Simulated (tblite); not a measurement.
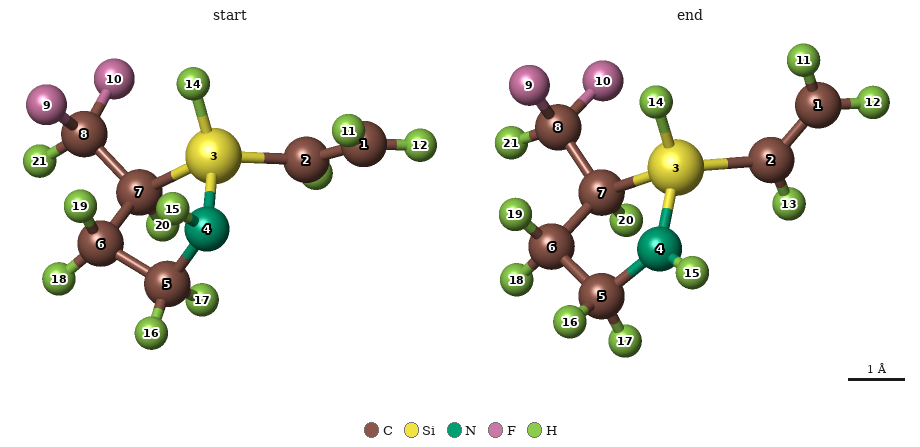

The structure of C6H11F2NSi before (left) and after (right) a relaxation, at one scale.

A ball-and-stick model, seen from a free direction.

Theory: GFN2-xTB geometry optimisation, gas phase in tblite. 

Summarise the run.

Answer. The largest move after the best rigid fit is that of H15, 1.59 Å. By element the largest moves are H 1.59 Å, C 0.80 Å, F 0.55 Å, N 0.40 Å, Si 0.33 Å. Among the contacts that change: Si3–N4 1.783 → 1.717 Å, C2–Si3 1.817 → 1.881 Å, N4–H15 1.065 → 1.004 Å, C1–C2 1.366 → 1.323 Å. Among the angles between lasting bonds that change: Si3–N4–H15 106.4° → 126.9°, Si3–N4–C5 100.0° → 116.2°, C8–C7–H20 115.7° → 106.7°. Among other motions, torsion angles change about C2–Si3 by about 55°, C5–C6 by about 35°. The energy falls by 112.7 kJ/mol in 208 geometry steps. The run took 2 s on 1 thread of Arm Neoverse V1, with other jobs on the host.
